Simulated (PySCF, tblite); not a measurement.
# C₇H₁₄GeO: geometry, infrared bands, NMR shifts, electronic excitations and core binding energies, part 3 of 3

tblite 0.8.0 and PySCF 2.14.0. Atoms count from 0. Earlier steps stand in the parts before.

### Step 8. X-ray photoelectron lines: SCAN, X2C

Job settings and geometry (Å):

```
{"job": {"kind": "xps"}, "charge": 0, "multiplicity": 1}
C     -2.918805    -0.707430     0.788809
C     -2.013642    -0.388269    -0.389418
C     -0.754451     0.383408     0.003189
C      0.103331     0.773848    -1.169989
C      1.428800     0.576876    -1.169846
C      2.112706    -0.026936     0.020295
O      2.967494    -1.056378    -0.401234
C      3.757494    -1.572522     0.619964
Ge     0.548533    -0.585837     1.137932
H     -3.245804     0.211720     1.301127
H     -2.402210    -1.333891     1.534884
H     -3.820441    -1.251776     0.470221
H     -1.721747    -1.321782    -0.901228
H     -2.576837     0.200090    -1.137307
H     -1.059951     1.295607     0.550650
H     -0.386655     1.225088    -2.042196
H      2.051868     0.846829    -2.029584
H      2.700519     0.752643     0.553280
H      3.146453    -2.014800     1.434299
H      4.391184    -2.363057     0.194310
H      4.410304    -0.799351     1.073693
H      0.579266    -0.122128     2.608753
H      0.334393    -2.111624     1.075561
```

Level: delta-SCF UKS SCAN, pcX-2 on the ionised atom, pcseg-1 elsewhere, spin-free X2C.

Standard output:

```text
ground state, core basis on atom 0 (C), 240 functions
  cycle   1  E = -2444.11502999  |g| = 6.97e-01
  cycle   2  E = -2443.91658610  |g| = 1.15e+00
  cycle   3  E = -2444.23003358  |g| = 1.68e-01
  cycle   4  E = -2444.23534370  |g| = 6.11e-02
  cycle   5  E = -2444.23609247  |g| = 2.12e-02
  cycle   6  E = -2444.23619253  |g| = 1.17e-02
  cycle   7  E = -2444.23622674  |g| = 2.78e-03
  cycle   8  E = -2444.23622756  |g| = 8.44e-04
  cycle   9  E = -2444.23622877  |g| = 2.11e-04
  E(ground) = -2444.38800801 Eh
hole in C 1s of atom 0
  cycle   1  E = -2432.99937708  |g| = 1.50e+00
  cycle   2  E = -2429.99928405  |g| = 2.57e+00
  cycle   3  E = -2433.22270009  |g| = 8.00e-01
  cycle   4  E = -2433.43939034  |g| = 5.13e-01
  cycle   5  E = -2433.54219088  |g| = 1.91e-01
  cycle   6  E = -2433.55757286  |g| = 9.01e-02
  cycle   7  E = -2433.56169614  |g| = 2.35e-02
  cycle   8  E = -2433.56193260  |g| = 9.08e-03
  cycle   9  E = -2433.56197577  |g| = 3.54e-03
  cycle  10  E = -2433.56198768  |g| = 1.59e-03
  cycle  11  E = -2433.56198279  |g| = 7.13e-04
  cycle  12  E = -2433.56198407  |g| = 2.98e-04
  E(ion) = -2433.71290756 Eh   <S^2> = 0.7679   hole on atom = 1.000   binding energy = 290.484 eV
ground state, core basis on atom 1 (C), 240 functions
  cycle   1  E = -2444.23695669  |g| = 5.87e-02
  cycle   2  E = -2444.23690192  |g| = 2.47e-02
  cycle   3  E = -2444.23695173  |g| = 2.02e-02
  cycle   4  E = -2444.23705265  |g| = 1.39e-03
  cycle   5  E = -2444.23705391  |g| = 6.40e-04
  cycle   6  E = -2444.23705515  |g| = 1.15e-04
  E(ground) = -2444.38880287 Eh
hole in C 1s of atom 1
  cycle   1  E = -2432.98977765  |g| = 1.51e+00
  cycle   2  E = -2429.63498771  |g| = 2.62e+00
  cycle   3  E = -2433.10760640  |g| = 9.25e-01
  cycle   4  E = -2433.46105000  |g| = 4.68e-01
  cycle   5  E = -2433.54297935  |g| = 2.01e-01
  cycle   6  E = -2433.56075107  |g| = 9.31e-02
  cycle   7  E = -2433.56469882  |g| = 2.30e-02
  cycle   8  E = -2433.56493290  |g| = 7.61e-03
  cycle   9  E = -2433.56496407  |g| = 3.04e-03
  cycle  10  E = -2433.56496978  |g| = 1.49e-03
  cycle  11  E = -2433.56497241  |g| = 7.41e-04
  cycle  12  E = -2433.56497547  |g| = 5.00e-04
  cycle  13  E = -2433.56497428  |g| = 3.91e-04
  E(ion) = -2433.71605963 Eh   <S^2> = 0.7705   hole on atom = 1.000   binding energy = 290.420 eV
ground state, core basis on atom 2 (C), 240 functions
  cycle   1  E = -2444.23820703  |g| = 5.85e-02
  cycle   2  E = -2444.23816529  |g| = 2.29e-02
  cycle   3  E = -2444.23816765  |g| = 2.22e-02
  cycle   4  E = -2444.23828436  |g| = 6.22e-03
  cycle   5  E = -2444.23829793  |g| = 6.91e-04
  cycle   6  E = -2444.23829677  |g| = 2.01e-04
  E(ground) = -2444.39008949 Eh
hole in C 1s of atom 2
  cycle   1  E = -2432.98456997  |g| = 1.52e+00
  cycle   2  E = -2430.69246325  |g| = 2.49e+00
  cycle   3  E = -2433.28633325  |g| = 7.40e-01
  cycle   4  E = -2433.45512041  |g| = 5.06e-01
  cycle   5  E = -2433.57116009  |g| = 1.32e-01
  cycle   6  E = -2433.57799198  |g| = 5.99e-02
  cycle   7  E = -2433.57961962  |g| = 1.95e-02
  cycle   8  E = -2433.57978294  |g| = 7.54e-03
  cycle   9  E = -2433.57981771  |g| = 2.82e-03
  cycle  10  E = -2433.57982911  |g| = 1.67e-03
  cycle  11  E = -2433.57983516  |g| = 1.16e-03
  cycle  12  E = -2433.57983891  |g| = 8.91e-04
  cycle  13  E = -2433.57984194  |g| = 6.66e-04
  cycle  14  E = -2433.57984775  |g| = 4.07e-04
  E(ion) = -2433.73072869 Eh   <S^2> = 0.7732   hole on atom = 1.000   binding energy = 290.056 eV
ground state, core basis on atom 3 (C), 240 functions
  cycle   1  E = -2444.23857841  |g| = 5.81e-02
  cycle   2  E = -2444.23841694  |g| = 3.11e-02
  cycle   3  E = -2444.23827036  |g| = 3.85e-02
  cycle   4  E = -2444.23864396  |g| = 8.28e-03
  cycle   5  E = -2444.23866004  |g| = 6.56e-04
  cycle   6  E = -2444.23866271  |g| = 2.54e-04
  E(ground) = -2444.39077660 Eh
hole in C 1s of atom 3
  cycle   1  E = -2432.98648679  |g| = 1.52e+00
  cycle   2  E = -2430.69408933  |g| = 2.41e+00
  cycle   3  E = -2433.22965095  |g| = 8.57e-01
  cycle   4  E = -2433.51897212  |g| = 3.73e-01
  cycle   5  E = -2433.56484377  |g| = 1.72e-01
  cycle   6  E = -2433.57671064  |g| = 5.51e-02
  cycle   7  E = -2433.57825751  |g| = 1.71e-02
  cycle   8  E = -2433.57840682  |g| = 1.03e-02
  cycle   9  E = -2433.57848320  |g| = 4.05e-03
  cycle  10  E = -2433.57851036  |g| = 3.16e-03
  cycle  11  E = -2433.57853032  |g| = 1.52e-03
  cycle  12  E = -2433.57853515  |g| = 7.65e-04
  cycle  13  E = -2433.57853668  |g| = 3.24e-04
  E(ion) = -2433.73015144 Eh   <S^2> = 0.8026   hole on atom = 1.000   binding energy = 290.090 eV
ground state, core basis on atom 4 (C), 240 functions
  cycle   1  E = -2444.23909772  |g| = 6.24e-02
  cycle   2  E = -2444.23833806  |g| = 6.13e-02
  cycle   3  E = -2444.23884267  |g| = 4.21e-02
  cycle   4  E = -2444.23929596  |g| = 9.97e-03
  cycle   5  E = -2444.23932628  |g| = 7.47e-04
  cycle   6  E = -2444.23932570  |g| = 2.91e-04
  E(ground) = -2444.39162429 Eh
hole in C 1s of atom 4
  cycle   1  E = -2432.99200564  |g| = 1.52e+00
  cycle   2  E = -2431.39839552  |g| = 2.23e+00
  cycle   3  E = -2433.40486419  |g| = 5.85e-01
  cycle   4  E = -2433.44864024  |g| = 5.21e-01
  cycle   5  E = -2433.56987278  |g| = 1.63e-01
  cycle   6  E = -2433.58121828  |g| = 6.70e-02
  cycle   7  E = -2433.58359142  |g| = 1.33e-02
  cycle   8  E = -2433.58369695  |g| = 7.07e-03
  cycle   9  E = -2433.58373312  |g| = 3.73e-03
  cycle  10  E = -2433.58375299  |g| = 2.61e-03
  cycle  11  E = -2433.58376154  |g| = 1.23e-03
  cycle  12  E = -2433.58376479  |g| = 6.33e-04
  cycle  13  E = -2433.58376482  |g| = 2.69e-04
  E(ion) = -2433.73561356 Eh   <S^2> = 0.7906   hole on atom = 1.000   binding energy = 289.965 eV
ground state, core basis on atom 5 (C), 240 functions
  cycle   1  E = -2444.24109475  |g| = 5.93e-02
  cycle   2  E = -2444.24082461  |g| = 3.81e-02
  cycle   3  E = -2444.24069405  |g| = 4.34e-02
  cycle   4  E = -2444.24119601  |g| = 8.27e-03
  cycle   5  E = -2444.24121592  |g| = 9.94e-04
  cycle   6  E = -2444.24121659  |g| = 3.47e-04
  E(ground) = -2444.39287063 Eh
hole in C 1s of atom 5
  cycle   1  E = -2432.94478432  |g| = 1.52e+00
  cycle   2  E = -2430.13363023  |g| = 2.74e+00
  cycle   3  E = -2433.27282586  |g| = 6.96e-01
  cycle   4  E = -2433.38464971  |g| = 5.62e-01
  cycle   5  E = -2433.52781170  |g| = 1.24e-01
  cycle   6  E = -2433.53326831  |g| = 6.36e-02
  cycle   7  E = -2433.53522634  |g| = 1.61e-02
  cycle   8  E = -2433.53532844  |g| = 9.13e-03
  cycle   9  E = -2433.53537861  |g| = 3.24e-03
  cycle  10  E = -2433.53539365  |g| = 1.93e-03
  cycle  11  E = -2433.53539857  |g| = 1.13e-03
  cycle  12  E = -2433.53540431  |g| = 7.60e-04
  cycle  13  E = -2433.53540373  |g| = 5.68e-04
  cycle  14  E = -2433.53540823  |g| = 4.19e-04
  E(ion) = -2433.68570058 Eh   <S^2> = 0.7762   hole on atom = 1.000   binding energy = 291.357 eV
ground state, core basis on atom 6 (O), 240 functions
  cycle   1  E = -2444.26676458  |g| = 9.37e-02
  cycle   2  E = -2444.26650224  |g| = 4.53e-02
  cycle   3  E = -2444.26626833  |g| = 5.78e-02
  cycle   4  E = -2444.26687878  |g| = 5.59e-03
  cycle   5  E = -2444.26688874  |g| = 1.66e-03
  cycle   6  E = -2444.26688584  |g| = 3.88e-04
  E(ground) = -2444.41731834 Eh
hole in O 1s of atom 6
  cycle   1  E = -2423.65860915  |g| = 2.23e+00
  cycle   2  E = -2421.35704748  |g| = 2.85e+00
  cycle   3  E = -2423.95815842  |g| = 9.48e-01
  cycle   4  E = -2424.26956658  |g| = 6.36e-01
  cycle   5  E = -2424.45881567  |g| = 2.53e-01
  cycle   6  E = -2424.49038509  |g| = 8.31e-02
  cycle   7  E = -2424.49336066  |g| = 1.68e-02
  cycle   8  E = -2424.49347468  |g| = 8.63e-03
  cycle   9  E = -2424.49350874  |g| = 1.96e-03
  cycle  10  E = -2424.49351363  |g| = 1.02e-03
  cycle  11  E = -2424.49351524  |g| = 4.98e-04
  E(ion) = -2424.64422881 Eh   <S^2> = 0.7630   hole on atom = 1.000   binding energy = 538.053 eV
ground state, core basis on atom 7 (C), 240 functions
  cycle   1  E = -2444.23800847  |g| = 7.02e-02
  cycle   2  E = -2444.23715665  |g| = 8.05e-02
  cycle   3  E = -2444.23818600  |g| = 2.83e-02
  cycle   4  E = -2444.23833357  |g| = 6.14e-03
  cycle   5  E = -2444.23834357  |g| = 1.43e-03
  cycle   6  E = -2444.23834436  |g| = 2.38e-04
  E(ground) = -2444.38987119 Eh
hole in C 1s of atom 7
  cycle   1  E = -2432.95206048  |g| = 1.50e+00
  cycle   2  E = -2429.85431800  |g| = 2.67e+00
  cycle   3  E = -2433.11057117  |g| = 8.77e-01
  cycle   4  E = -2433.41163190  |g| = 4.79e-01
  cycle   5  E = -2433.48739342  |g| = 2.09e-01
  cycle   6  E = -2433.50225850  |g| = 1.07e-01
  cycle   7  E = -2433.50834383  |g| = 2.46e-02
  cycle   8  E = -2433.50860416  |g| = 1.05e-02
  cycle   9  E = -2433.50866858  |g| = 3.69e-03
  cycle  10  E = -2433.50867444  |g| = 2.13e-03
  cycle  11  E = -2433.50867733  |g| = 8.83e-04
  cycle  12  E = -2433.50867929  |g| = 3.65e-04
  E(ion) = -2433.65892443 Eh   <S^2> = 0.7723   hole on atom = 1.000   binding energy = 292.004 eV
```

It took 4.3 min on 1 thread of Arm Neoverse N1, shared host; peak memory 0.95 GiB.

Binding energies by hole, beside the orbital energy of the ground state; the difference holds orbital relaxation and, for a density functional, its self-interaction error:

```csv
hole,stands for,environment,ΔSCF (eV),−ε (eV),⟨S²⟩
C1s on C0,C0,methyl carbon,290.48,273.4,0.768
C1s on C1,C1,sp3 CH2,290.42,273.7,0.770
C1s on C2,C2,allylic sp3 CH bonded to Ge,290.06,273.9,0.773
C1s on C3,C3,alkene CH,290.09,273.8,0.803
C1s on C4,C4,alkene CH,289.96,273.7,0.791
C1s on C5,C5,allylic sp3 CH bonded to Ge and O,291.36,275.0,0.776
O1s on O6,O6,ether oxygen,538.05,516.8,0.763
C1s on C7,C7,methyl carbon bonded to O,292.00,274.8,0.772
```

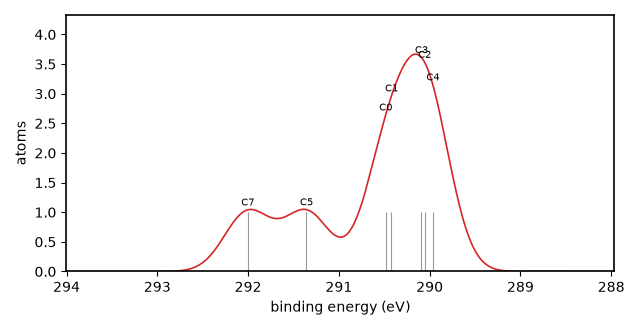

The C1s photoelectron lines, weighted by the number of atoms. Lines are broadened to a width of 0.60 eV (Gaussian).

### Step 9. Run by run: NMR shifts

Shifts (ppm) of some atoms, chosen among heavy atoms and hydrogens apart, with basis size and wall time:

```csv
run,C3,C4,C2,H17,H14,O6,Ge8,functions,time
PBE0/pcSseg-1,145.4,142.3,37.1,4.15,1.90,35.9,-113,247,92 s
KT2/pcSseg-1,135.5,132.6,40.8,4.49,2.20,51.5,-140,247,2 min
```

### Step 10. Outcome

The summary covers parts 1 to 3.

| quantity | value |
| --- | --- |
| strongest single infrared mode (GFN2-xTB) | 1973 cm⁻¹, 512 km/mol |
| zero-point energy (GFN2-xTB) | 117.0 kcal/mol |
| point group | C1 |
| rotational constants (main isotopes) | 2.25, 0.77, 0.63 GHz |
| 13C shifts against TMS (PBE0/pcSseg-1) | 145.4, 142.3, 81.3, 59.5, 37.1, 30.6, 16.8 ppm |
| 1H shifts against TMS (PBE0/pcSseg-1, means over atoms taken as alike) | 6.21, 5.94, 4.62, 4.15, 3.97, 3.18, 1.90, 1.79, 1.14, 0.97 ppm |
| 17O shifts against H2O (PBE0/pcSseg-1) | 35.9 ppm |
| 73Ge shifts against GeMe4 (PBE0/pcSseg-1) | -113 ppm |
| lowest singlet (B3LYP/def2-SVPD) | 5.56 eV (223 nm), f = 0.012 |
| brightest single state of those computed | state 9, 7.02 eV, f = 0.093 |
| lowest triplet | 4.34 eV |
| vertical ionisation energy (ΔSCF) | 8.48 eV |
| C1s binding energies, SCAN/pcX-2 | C7 292.00, C5 291.36, C0 290.48, C1 290.42, C3 290.09, C2 290.06, C4 289.96 eV |
| O1s binding energies, SCAN/pcX-2 | O6 538.05 eV |
| range of the shift of Ge8 | -140 to -113 ppm |

**Reading.** Relaxing lowered the energy by 0.897 eV in 225 steps; the close pair that moved most is C5–Ge8, from 1.945 to 2.020 Å (GFN2-xTB). No mode is imaginary among the 63: a minimum at this level. The strongest single mode, at 1973 cm⁻¹, moves mainly H22. Unscaled tight-binding wavenumbers are off by several per cent, some by more. Its intensities can rank the bands wrongly. Over 6 steps the energy fell by 0.319 eV; of the close pairs, Ge8–H21 changed most, 1.481 to 1.542 Å (PBE0/def2-SVP). The lowest singlet, at 5.56 eV, is HOMO→LUMO 0.94 and is weak; of the 10 states computed, the strongest absorption comes from states 5 to 6 together at 6.64 eV. The lowest triplet lies 1.22 eV below the lowest singlet (triplets in Tamm-Dancoff, singlets in full TDDFT). The orbital energy would give 6.58 eV for ionisation, ΔSCF gives 8.48 eV. The C1s levels kept as sound span 2.04 eV, from C4 (alkene CH) up to C7 (methyl carbon bonded to O). Across the 2 runs the shift of Ge8 moves most, between -140 (KT2/pcSseg-1) and -113 ppm (PBE0/pcSseg-1). Spin-orbit coupling is left out, which matters for shieldings and couplings at and beside the heavy atoms.
